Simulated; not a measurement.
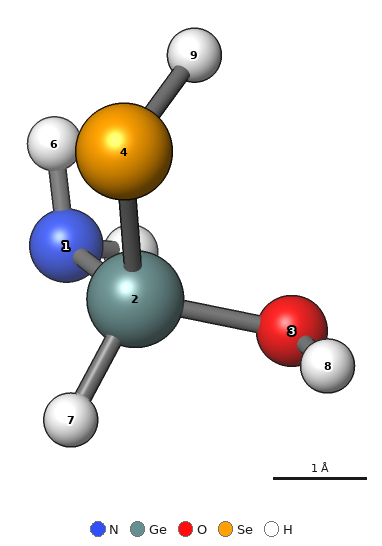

Fig. 1: The input geometry (ball-and-stick view, seen at a tilt; atoms are numbered from 1 in the order of the input). Sticks mark near contacts. Bond lengths as drawn: Ge–H 1.56 Å, Ge–N 1.82 Å, Ge–O 1.76 Å, Ge–Se 2.30 Å, H–N 1.03 to 1.11 Å, H–O 1.01 Å and H–Se 1.59 Å.

# Geometry relaxation, with input and output: GeNH5SeO (part 1 of 2)

System: GeNH5SeO, SMILES [NH2][GeH]([OH])[SeH].
Method: RKS r2SCAN-D4/def2-SVP.

It belongs to a series of runs on one base structure; here: end point B relaxed. Figures and captions count atoms from 1; the log counts them from 0 in places.

## The input
```yaml
crystal:
  periodic: [false, false, false]
  atoms:
    - { symbol: "N", position_ang: [-0.5748, 1.1752, 0.8249] }
    - { symbol: Ge, position_ang: [0.261, 0.0303, -0.3181] }
    - { symbol: O, position_ang: [1.5081, -0.8195, 0.5863] }
    - { symbol: Se, position_ang: [-1.1988, -1.5238, -1.1729] }
    - { symbol: H, position_ang: [-0.09801, 1.14917, 1.74029] }
    - { symbol: H, position_ang: [-1.56344, 0.72312, 1.06971] }
    - { symbol: H, position_ang: [0.9336, 0.8205, -1.4854] }
    - { symbol: H, position_ang: [2.0039, -1.4029, -0.071] }
    - { symbol: H, position_ang: [-1.5985, -1.9877, 0.2978] }
basis:
  gaussian: { orbitals: def2-SVP }
hamiltonian:
  xc: r2scan
  dispersion: d4
relax:
  f_tol: 0.015
  max_steps: 40
```

Run on 2 threads of Intel Xeon (Granite Rapids), 16 GiB of memory available, shared host.

Launch command:
```bash
dft run input.yaml --threads 2 --pin off --max-ram 3072MiB --backend cpu --events-out ev --progress --plain --runs-dir out
```

## Output
```
The last accepted step is kept in [file] (removed where the run ends without a failure and the disk answers)
Engine: dft, x86_64-unknown-linux-gnu
Functional definition: r2SCAN
  parameter k0 = 0.174
  parameter k1 = 0.065
  parameter a1 = 4.9479
  exchange = r2scan_x(k0 = k0, k1 = k1, a1 = a1)
  correlation = r2scan_c
1302 factors; their error is unknown
mean field evaluation 1: about -125457.9178 eV, gradient 7.3e1 eV
mean field evaluation 2: about -125365.8302 eV, gradient 1.7e2 eV
mean field evaluation 4: about -125467.3271 eV, gradient 1.6e1 eV
mean field evaluation 8: about -125467.8205 eV, gradient 3.0e-1 eV
mean field evaluation 16: about -125467.6732 eV, gradient 1.1e-3 eV
mean field -125467.67323496 eV, -4610.8519463415 hartree, gradient 5.2e-5 eV, S^2 0.000000; 0 other end points of the search recorded, 0 dependent functions left out
the calculation of the forces begins
reference -125467.67324443 eV, -4610.8519466893 hartree; 43, 43 occupied and 74, 74 virtual orbitals, 1302 factors
relax step   1: F+E_penalty+E_count = -125467.72154558 eV  Δ(F+E_penalty+E_count) = +0.000e0 eV  max|allowed force component| = 2.707e0 eV/Å  Δτ_max = 0.0000 Å  (29 SCF iters, accepted)
these checks for a lower state are left out or cut short: starts, cluster_reference, orbital_swaps, neighbouring_geometries, increment
1302 factors; their error is unknown
mean field -125468.03898364 eV, -4610.8653873575 hartree, gradient 9.9e-6 eV, S^2 0.000000; 0 other end points of the search recorded, 0 dependent functions left out
[... from here on the field's lines of each further geometry are left out, up to the last ...]
relax step   2: F+E_penalty+E_count = -125468.08673565 eV  Δ(F+E_penalty+E_count) = -3.652e-1 eV  max|allowed force component| = 9.275e-1 eV/Å  Δτ_max = 0.1916 Å  (30 SCF iters, accepted)
relax step   3: F+E_penalty+E_count = -125468.12813390 eV  Δ(F+E_penalty+E_count) = -4.140e-2 eV  max|allowed force component| = 6.102e-1 eV/Å  Δτ_max = 0.0955 Å  (30 SCF iters, accepted)
relax step   4: F+E_penalty+E_count = -125468.15433995 eV  Δ(F+E_penalty+E_count) = -2.621e-2 eV  max|allowed force component| = 3.387e-1 eV/Å  Δτ_max = 0.0349 Å  (29 SCF iters, accepted)
relax step   5: F+E_penalty+E_count = -125468.16553902 eV  Δ(F+E_penalty+E_count) = -1.120e-2 eV  max|allowed force component| = 2.657e-1 eV/Å  Δτ_max = 0.0540 Å  (29 SCF iters, accepted)
relax step   6: F+E_penalty+E_count = -125468.12725602 eV  Δ(F+E_penalty+E_count) = +3.828e-2 eV  max|allowed force component| = 9.982e-1 eV/Å  Δτ_max = 0.2000 Å  (29 SCF iters, rejected (line search))
relax step   7: F+E_penalty+E_count = -125468.17298131 eV  Δ(F+E_penalty+E_count) = -7.442e-3 eV  max|allowed force component| = 8.289e-2 eV/Å  Δτ_max = 0.1000 Å  (29 SCF iters, accepted)
relax step   8: F+E_penalty+E_count = -125468.17640266 eV  Δ(F+E_penalty+E_count) = -3.421e-3 eV  max|allowed force component| = 5.055e-2 eV/Å  Δτ_max = 0.1000 Å  (29 SCF iters, accepted)
relax step   9: F+E_penalty+E_count = -125468.17764211 eV  Δ(F+E_penalty+E_count) = -1.239e-3 eV  max|allowed force component| = 5.975e-2 eV/Å  Δτ_max = 0.0625 Å  (29 SCF iters, accepted)
relax step  10: F+E_penalty+E_count = -125468.17244931 eV  Δ(F+E_penalty+E_count) = +5.193e-3 eV  max|allowed force component| = 5.467e-1 eV/Å  Δτ_max = 0.0958 Å  (29 SCF iters, rejected (line search))
relax step  11: F+E_penalty+E_count = -125468.17854992 eV  Δ(F+E_penalty+E_count) = -9.078e-4 eV  max|allowed force component| = 3.468e-2 eV/Å  Δτ_max = 0.0301 Å  (29 SCF iters, accepted)
relax step  12: F+E_penalty+E_count = -125468.17806521 eV  Δ(F+E_penalty+E_count) = +4.847e-4 eV  max|allowed force component| = 2.439e-1 eV/Å  Δτ_max = 0.0976 Å  (29 SCF iters, rejected (line search))
relax step  13: F+E_penalty+E_count = -125468.17814485 eV  Δ(F+E_penalty+E_count) = +4.051e-4 eV  max|allowed force component| = 1.331e-1 eV/Å  Δτ_max = 0.0488 Å  (29 SCF iters, rejected (line search))
relax step  14: F+E_penalty+E_count = -125468.17931873 eV  Δ(F+E_penalty+E_count) = -7.688e-4 eV  max|allowed force component| = 1.465e-2 eV/Å  Δτ_max = 0.0241 Å  (30 SCF iters, accepted)
relax step  15: F+E_penalty+E_count = -125468.18036255 eV  Δ(F+E_penalty+E_count) = -1.044e-3 eV  max|allowed force component| = 9.315e-2 eV/Å  Δτ_max = 0.0488 Å  (29 SCF iters, accepted)
relax step  16: F+E_penalty+E_count = -125468.18014947 eV  Δ(F+E_penalty+E_count) = +2.131e-4 eV  max|allowed force component| = 2.314e-1 eV/Å  Δτ_max = 0.0653 Å  (29 SCF iters, rejected (line search))
relax step  17: F+E_penalty+E_count = -125468.18140812 eV  Δ(F+E_penalty+E_count) = -1.046e-3 eV  max|allowed force component| = 4.645e-2 eV/Å  Δτ_max = 0.0327 Å  (29 SCF iters, accepted)
relax step  18: F+E_penalty+E_count = -125468.18239684 eV  Δ(F+E_penalty+E_count) = -9.887e-4 eV  max|allowed force component| = 4.000e-2 eV/Å  Δτ_max = 0.0366 Å  (29 SCF iters, accepted)
relax step  19: F+E_penalty+E_count = -125468.18279759 eV  Δ(F+E_penalty+E_count) = -4.008e-4 eV  max|allowed force component| = 1.184e-1 eV/Å  Δτ_max = 0.0551 Å  (29 SCF iters, accepted)
relax step  20: F+E_penalty+E_count = -125468.18341027 eV  Δ(F+E_penalty+E_count) = -6.127e-4 eV  max|allowed force component| = 3.127e-1 eV/Å  Δτ_max = 0.0805 Å  (29 SCF iters, accepted)
relax step  21: F+E_penalty+E_count = -125468.19048106 eV  Δ(F+E_penalty+E_count) = -7.071e-3 eV  max|allowed force component| = 1.588e-1 eV/Å  Δτ_max = 0.1266 Å  (29 SCF iters, accepted)
relax step  22: F+E_penalty+E_count = -125468.19286579 eV  Δ(F+E_penalty+E_count) = -2.385e-3 eV  max|allowed force component| = 3.097e-2 eV/Å  Δτ_max = 0.0740 Å  (29 SCF iters, accepted)
relax step  23: F+E_penalty+E_count = -125468.19175178 eV  Δ(F+E_penalty+E_count) = +1.114e-3 eV  max|allowed force component| = 2.199e-1 eV/Å  Δτ_max = 0.0919 Å  (29 SCF iters, rejected (line search))
relax step  24: F+E_penalty+E_count = -125468.19328479 eV  Δ(F+E_penalty+E_count) = -4.190e-4 eV  max|allowed force component| = 3.251e-2 eV/Å  Δτ_max = 0.0393 Å  (30 SCF iters, accepted)
relax step  25: F+E_penalty+E_count = -125468.19338236 eV  Δ(F+E_penalty+E_count) = -9.757e-5 eV  max|allowed force component| = 3.376e-2 eV/Å  Δτ_max = 0.0320 Å  (30 SCF iters, accepted)
relax step  26: F+E_penalty+E_count = -125468.19310721 eV  Δ(F+E_penalty+E_count) = +2.752e-4 eV  max|allowed force component| = 5.131e-2 eV/Å  Δτ_max = 0.0239 Å  (30 SCF iters, rejected (line search))
the calculation of the forces begins
reference -125468.14587188 eV, -4610.8693154277 hartree; 43, 43 occupied and 74, 74 virtual orbitals, 1302 factors
relax step  27: F+E_penalty+E_count = -125468.19361652 eV  Δ(F+E_penalty+E_count) = -2.342e-4 eV  max|allowed force component| = 1.203e-2 eV/Å  Δτ_max = 0.0082 Å  (31 SCF iters, accepted)
```

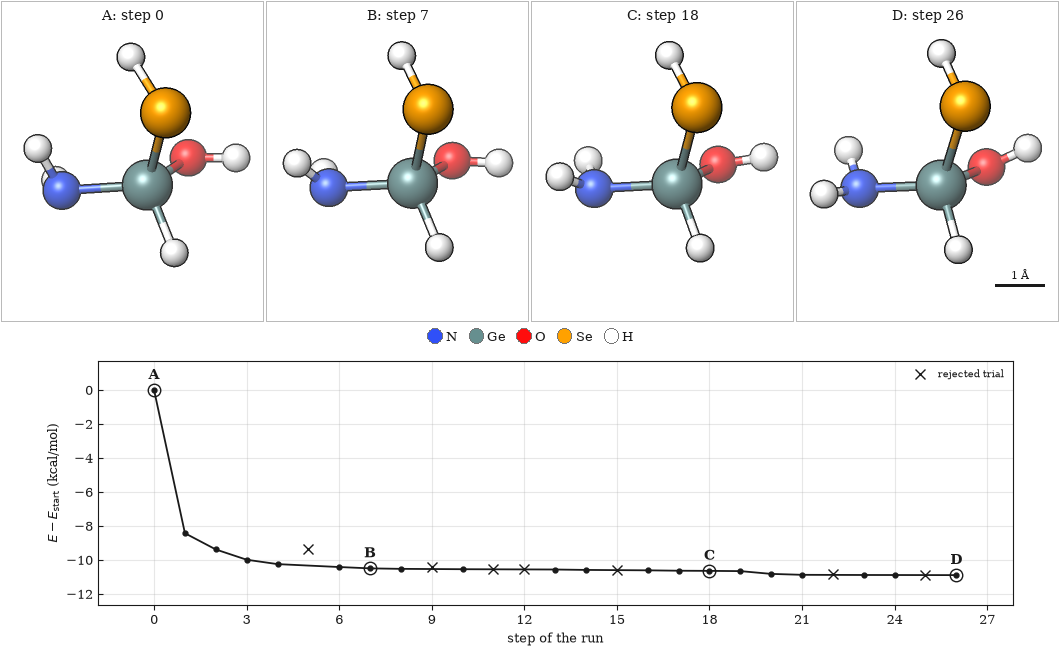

Fig. 2: Frames of the relaxation (ball-and-stick view, seen at a tilt) above the curves, on which the letters mark them (the first geometry is step 0 here and step 1 in the log).

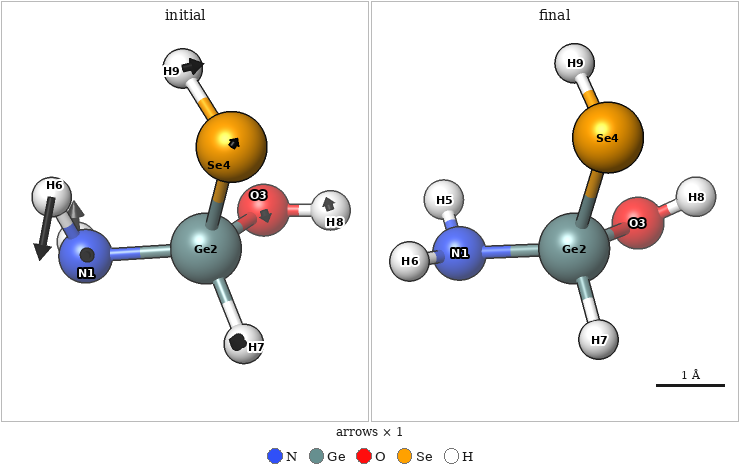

Fig. 3: Before (left) and after (right) the relaxation, at one scale (ball-and-stick view, seen at a tilt). The black arrows give the displacements, at true length. The largest move after the best rigid fit is that of H6, 0.97 Å. Largest moves by element: H 0.97 Å, N 0.26 Å, O 0.20 Å, Se 0.17 Å, Ge 0.03 Å. Among the contacts that change: Se4–H9 1.593 → 1.472 Å, N1–H6 1.114 → 1.018 Å, Ge2–Se4 2.297 → 2.381 Å, O3–H8 1.009 → 0.967 Å. Among the angles that change: Ge2–N1–H6 106.9° → 115.3°, H5–N1–H6 101.8° → 109.1°, N1–Ge2–Se4 111.5° → 118.5°. After 26 geometry steps the energy has fallen by 10.9 kcal/mol. The largest force component goes from 2.7 to 0.012 eV/Å. The line search rejected the trial steps at points 5, 9, 11, 12, 15, 22, 25 (counted from 0) and went back. (Atoms are counted from 1 in the order of the input.)

```
1302 factors; their error is unknown
mean field -125468.14586238 eV, -4610.8693150786 hartree, gradient 1.8e-5 eV, S^2 0.000000; 1 other end points of the search recorded, 0 dependent functions left out
the calculation of the forces begins
reference -125468.14587188 eV, -4610.8693154277 hartree; 43, 43 occupied and 74, 74 virtual orbitals, 1302 factors
Total energy: -125468.19362602 eV, -4610.8710703602 hartree
Atom 0 at    -0.399435     1.122972     1.008089 Å, force     0.001207    -0.004616    -0.000697 eV/Å
Atom 1 at     0.236932     0.047977    -0.311066 Å, force    -0.003556     0.012027    -0.002938 eV/Å
Atom 2 at     1.647166    -0.687104     0.483215 Å, force     0.002331    -0.006526    -0.002478 eV/Å
Atom 3 at    -1.162438    -1.695342    -1.131009 Å, force     0.000294    -0.002339     0.001009 eV/Å
Atom 4 at    -0.474385     0.653331     1.909335 Å, force    -0.001286     0.003155     0.002017 eV/Å
Atom 5 at    -1.280426     1.589631     0.801866 Å, force    -0.000670     0.000824    -0.000272 eV/Å
Atom 6 at     0.572145     0.886700    -1.553326 Å, force    -0.000581    -0.002641     0.002507 eV/Å
Atom 7 at     1.896203    -1.511641     0.043706 Å, force     0.002396     0.000276     0.002181 eV/Å
Atom 8 at    -1.362712    -2.242134     0.220790 Å, force    -0.000134    -0.000160    -0.001329 eV/Å
Dipole moment:    -0.207201    -0.059988     0.102801 e Å
```

## Trajectory as extended XYZ (Å, eV, eV/Å), 27 frames, from step=1 to step=27
```
9
Properties=species:S:1:pos:R:3:forces:R:3 step=1 energy=-125467.72155
N    -0.5748    1.1752    0.8249   -2.7071  -1.2658   1.4881
Ge    0.2610    0.0303   -0.3181    0.3716   0.8941  -0.6336
O     1.5081   -0.8195    0.5863    1.4510  -1.2890  -0.7939
Se   -1.1988   -1.5238   -1.1729   -1.1640  -1.0822   1.2966
H    -0.0980    1.1492    1.7403    0.0204   0.1610  -0.3133
H    -1.5634    0.7231    1.0697    2.5132   1.3202  -0.7517
H     0.9336    0.8205   -1.4854   -0.2568  -0.2609   0.1758
H     2.0039   -1.4029   -0.0710   -0.7683   0.9692   1.3434
H    -1.5985   -1.9877    0.2978    0.5401   0.5534  -1.8114
9
Properties=species:S:1:pos:R:3:forces:R:3 step=2 energy=-125468.08674
N    -0.5724    1.1491    0.8591   -0.8978  -0.6932   0.9275
Ge    0.2338   -0.0197   -0.3001    0.1240   0.5149  -0.4812
O     1.5789   -0.7303    0.6341    0.2324  -0.7002  -0.5330
Se   -1.2939   -1.5544   -1.2570    0.1491   0.1053   0.2302
H    -0.0258    1.2080    1.7351   -0.0939   0.0302  -0.4407
H    -1.4962    0.7539    1.1636    0.8774   0.5368  -0.4199
H     0.8142    0.7218   -1.5259   -0.0210  -0.0606   0.0988
H     2.0481   -1.3731    0.0558   -0.2121   0.4674   0.5662
H    -1.6136   -1.9909    0.1068   -0.1581  -0.2007   0.0522
9
Properties=species:S:1:pos:R:3:forces:R:3 step=3 energy=-125468.12813
N    -0.5694    1.1484    0.8701    0.2763  -0.1579   0.2613
Ge    0.2609    0.0361   -0.3336   -0.2302  -0.2762   0.4356
O     1.5356   -0.7851    0.6357    0.0876  -0.0261  -0.6102
Se   -1.2924   -1.5547   -1.1853    0.1638   0.2889  -0.5608
H    -0.0365    1.1772    1.7497   -0.0465   0.0521  -0.2863
H    -1.4928    0.7948    1.1193   -0.0704   0.0376  -0.1202
H     0.8512    0.7735   -1.5482   -0.0168  -0.0619   0.0493
H     2.0699   -1.3494    0.0429   -0.1678   0.2212   0.3834
H    -1.6534   -2.0765    0.1210    0.0039  -0.0777   0.4478
9
Properties=species:S:1:pos:R:3:forces:R:3 step=4 energy=-125468.15434
N    -0.5624    1.1440    0.8742    0.0188  -0.2421   0.1869
Ge    0.2439    0.0114   -0.3222   -0.0488   0.0123   0.1439
O     1.5452   -0.7717    0.6306   -0.0081  -0.0538  -0.3387
Se   -1.2966   -1.5534   -1.2129    0.0722   0.1288  -0.1296
H    -0.0347    1.1618    1.7529    0.0247   0.0452  -0.1454
H    -1.4990    0.8154    1.1169    0.0146   0.0930  -0.1119
H     0.8330    0.7455   -1.5379   -0.0020  -0.0250   0.0141
H     2.0793   -1.3382    0.0478   -0.0524   0.1087   0.2317
H    -1.6357   -2.0505    0.1223   -0.0190  -0.0672   0.1489
9
Properties=species:S:1:pos:R:3:forces:R:3 step=5 energy=-125468.16554
N    -0.5452    1.1230    0.8859    0.1164  -0.0570   0.0469
Ge    0.2346    0.0077   -0.3346   -0.0289   0.0240   0.1873
O     1.5340   -0.7572    0.6284    0.0634  -0.0979  -0.2657
Se   -1.3088   -1.5532   -1.2180    0.0371   0.0719  -0.0835
H    -0.0208    1.1247    1.7643   -0.0099  -0.0026  -0.0996
H    -1.5054    0.8664    1.1003   -0.1007   0.0196  -0.0349
H     0.8168    0.7464   -1.5507   -0.0015  -0.0302   0.0052
H     2.0939   -1.3272    0.0761   -0.0704   0.1100   0.1596
H    -1.6259   -2.0662    0.1200   -0.0055  -0.0377   0.0846
9
Properties=species:S:1:pos:R:3:forces:R:3 step=6 energy=-125468.12726 accepted=F
N    -0.5308    1.1237    0.9072   -0.0928   0.1578   0.3967
Ge    0.2183   -0.0029   -0.2752    0.3714  -0.3927  -0.9982
O     1.5741   -0.7745    0.5768   -0.2046   0.1728   0.6045
Se   -1.3234   -1.5276   -1.2043   -0.0810  -0.1058   0.1158
H    -0.0807    1.0134    1.8128   -0.0780   0.1170   0.2322
H    -1.5428    1.0401    1.0086    0.1649  -0.0366   0.0058
H     0.7799    0.6787   -1.5270    0.0177   0.1681  -0.0728
H     2.1798   -1.2988    0.0441   -0.0313  -0.0237  -0.2537
H    -1.6013   -2.0879    0.1285   -0.0662  -0.0570  -0.0304
```

Run time: the r2SCAN-D4/def2-SVP relaxation behind this (9 atoms in its input) took 65 s (wall time) on 2 threads of Intel Xeon 6975P-C (Granite Rapids). The machine was shared, so the time is rough. The program was a development build.
